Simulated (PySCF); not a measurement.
Run report: C4H4S2, NMR shielding calculation

System: C4H4S2 (2-thiophenethiol), SMILES Sc1cccs1.
Method: GIAO B3LYP/pcSseg-1 NMR shielding, non-relativistic, gas phase (PySCF 2.14.0).

The geometry comes from this level: GFN2-xTB, MD frame at 7885.5 fs, 900 K. Figures and captions count atoms from 1; the log counts them from 0 in places.

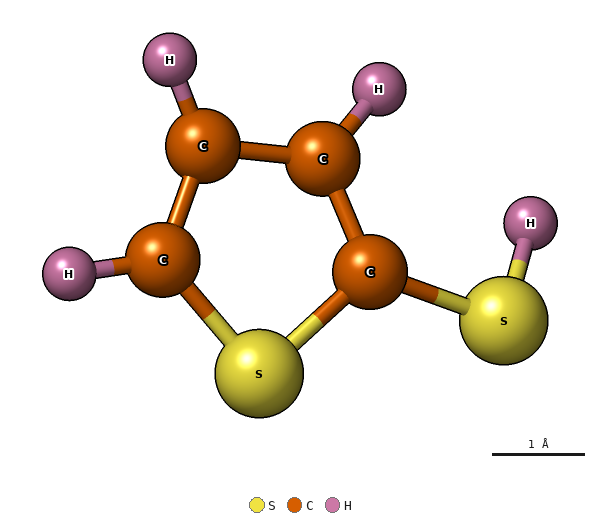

**Figure 1.** The input geometry (ball-and-stick view, seen at a tilt). Bond lengths as drawn: C–C 1.36 to 1.41 Å, C–H 1.04 to 1.17 Å, C–S 1.65 to 1.71 Å and H–S 1.37 Å.

The input:
```
{"job": {"kind": "nmr", "xc": "B3LYP", "basis": "pcSseg-1", "pop": false}, "charge": 0, "multiplicity": 1}
S      3.850464     2.539373     7.197712
C      2.661873     1.599451     6.399721
C      1.327981     1.698853     6.664954
C      0.527661     0.988994     5.742334
C      1.341656     0.569477     4.712041
S      2.939389     0.971267     4.830558
H      3.055850     3.353814     7.952136
H      0.984473     2.412348     7.530155
H     -0.431101     0.706232     6.014791
H      0.930817     0.041482     3.839197
```

The first line tells a small driver script what to run in PySCF; the rest is the geometry in Å.

Hardware: 1 CPU thread, shared host.

Launch command:
```bash
OMP_NUM_THREADS=1 python <driver script> task.json out
```

Output:
```
coarse grid: 10072 points
cycle   1  E = -951.0616194239  dE =  1.174e+00  |g| = 3.762e-01  |ddm| = 3.370e+00
cycle   2  E = -951.0146820006  dE =  4.694e-02  |g| = 5.558e-01  |ddm| = 9.723e-01
cycle   3  E = -951.0980372138  dE = -8.336e-02  |g| = 1.042e-01  |ddm| = 7.101e-01
cycle   4  E = -951.1011251888  dE = -3.088e-03  |g| = 3.363e-02  |ddm| = 1.731e-01
cycle   5  E = -951.1013613068  dE = -2.361e-04  |g| = 1.432e-02  |ddm| = 4.552e-02
cycle   6  E = -951.1014098499  dE = -4.854e-05  |g| = 3.706e-03  |ddm| = 1.876e-02
cycle   7  E = -951.1014120579  dE = -2.208e-06  |g| = 1.987e-03  |ddm| = 4.873e-03
final grid: 89816 points
cycle   8  E = -951.1471529874  dE = -1.356e-05  |g| = 5.827e-03  |ddm| = 2.293e-02
cycle   9  E = -951.1471318340  dE =  2.115e-05  |g| = 1.053e-02  |ddm| = 1.565e-02
cycle  10  E = -951.1471615958  dE = -2.976e-05  |g| = 1.291e-03  |ddm| = 1.111e-02
cycle  11  E = -951.1471620173  dE = -4.215e-07  |g| = 2.790e-04  |ddm| = 1.455e-03
cycle  12  E = -951.1471620362  dE = -1.892e-08  |g| = 6.416e-05  |ddm| = 3.786e-04
cycle  13  E = -951.1471620370  dE = -7.924e-10  |g| = 2.525e-05  |ddm| = 7.443e-05
```

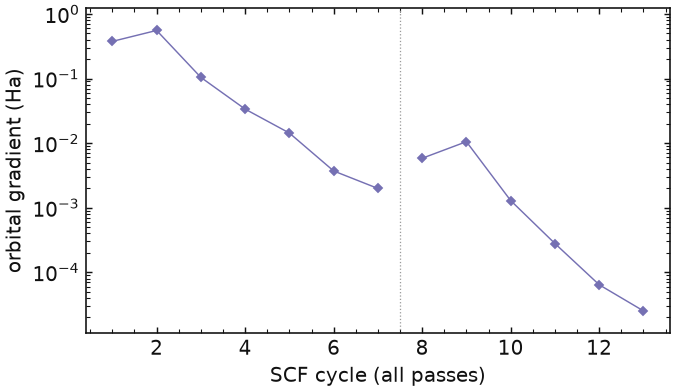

**Figure 2.** Convergence of the self-consistent field: orbital gradient against the SCF cycle. The dotted line marks the change from a coarse to the final integration grid. The first 7 cycles use a coarse grid, the final grid takes over at cycle 8, and the field converges after 13 cycles in all.

```
converged SCF energy = -951.1471620370

GIAO shielding tensors (ppm)
atom      isotropic    diamagn.    paramagn.     s11        s22        s33       span
  0 S      496.869    1049.907    -553.038    314.398    413.041    763.170    448.772
  1 C       44.431     272.592    -228.161    -34.612     44.960    122.945    157.558
  2 C       33.748     262.357    -228.609    -51.711     51.451    101.505    153.216
  3 C       50.048     240.741    -190.693    -31.898     33.650    148.390    180.288
  4 C       52.596     251.839    -199.243    -33.821     53.028    138.581    172.401
  5 S      282.035    1057.792    -775.757     66.864    285.491    493.750    426.886
  6 H       27.110      26.727       0.383     20.071     26.416     34.842     14.771
  7 H       23.566      29.579      -6.013     20.070     23.408     27.219      7.149
  8 H       25.348      32.397      -7.049     23.291     26.234     26.519      3.228
  9 H       24.912      36.025     -11.113     21.353     25.116     28.265      6.911
```

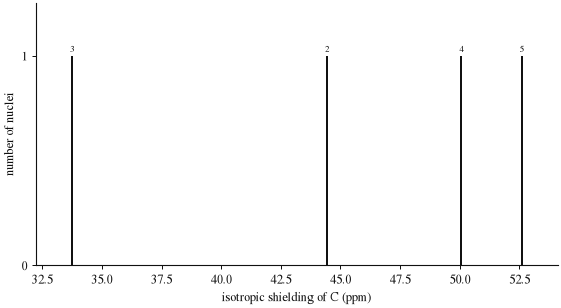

**Figure 3.** Isotropic shieldings of the carbon nuclei in this fixed geometry, labelled by atom number; shielding grows to the right, so chemical shift grows to the left. The least shielded is C3 (33.7 ppm), the most shielded C5 (52.6 ppm).

Results in brief:

```tsv
quantity	value
outcome	converged
total energy	−951.147162 hartree
HOMO	−5.83 eV
LUMO	−0.85 eV
dipole moment	1.55 D
isotropic shielding, S	282.0 to 496.9 ppm
isotropic shielding, C	33.7 to 52.6 ppm
isotropic shielding, H	23.6 to 27.1 ppm
wall time	9.2 s
peak memory	0.73 GiB
```

Hardware used: one thread of Arm Neoverse V1. The machine was shared with other jobs.
